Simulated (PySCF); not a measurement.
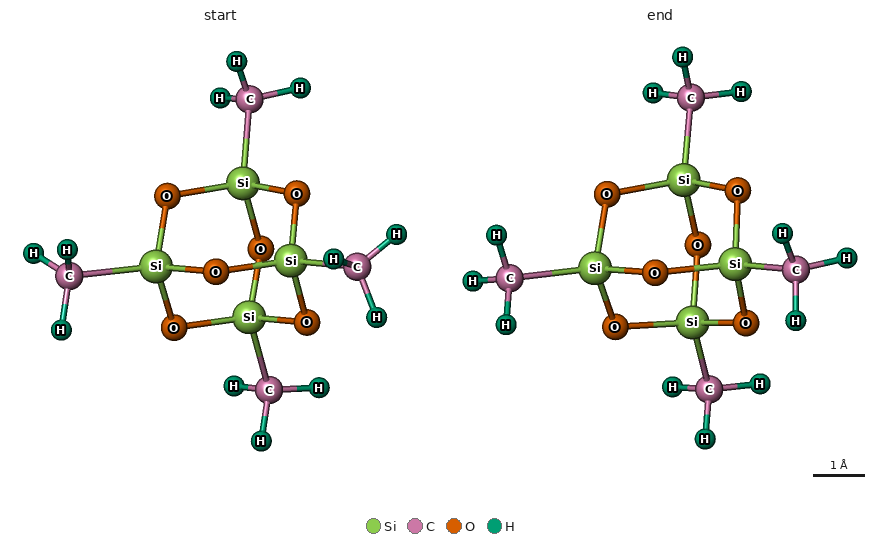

The structure of C₄H₁₂O₆Si₄ before (left) and after (right) a relaxation, at one scale.

The picture is a ball-and-stick view, seen from a free direction.

The start comes from GFN2-xTB. Its atoms were then displaced at random by about 0.03 Å.

Computed with PySCF 2.14.0, density-fitted response routines, PBE0-D3(BJ)/def2-SVP geometry optimisation, gas phase. 

Q: What changed between the two?

A: The atom that moves furthest after the best rigid fit is an H atom (0.57 Å). By element the largest moves are H 0.57 Å, Si 0.15 Å, O 0.11 Å, C 0.06 Å. Near-neighbour distances that change, for instance: O–Si 1.512 → 1.675 Å, C–Si 1.976 → 1.834 Å, C–Si 1.936 → 1.833 Å, O–Si 1.594 → 1.675 Å. Bond angles that change, for instance: Si–O–Si 107.0° → 117.2°, O–Si–O 115.1° → 105.3°, H–C–H 116.5° → 108.7°. Among other motions, torsion angles change about C–Si by about 30°, C–Si by about 25°. The energy falls by 242.0 kJ/mol in 17 geometry steps.

Time and hardware: the PBE0-D3(BJ)/def2-SVP geometry optimisation behind this (26 atoms in its input) took 5.5 min (wall time) on 2 threads of AMD EPYC 9R45, with a peak memory of 2.3 GiB. The host was shared with other jobs, which can slow a run.
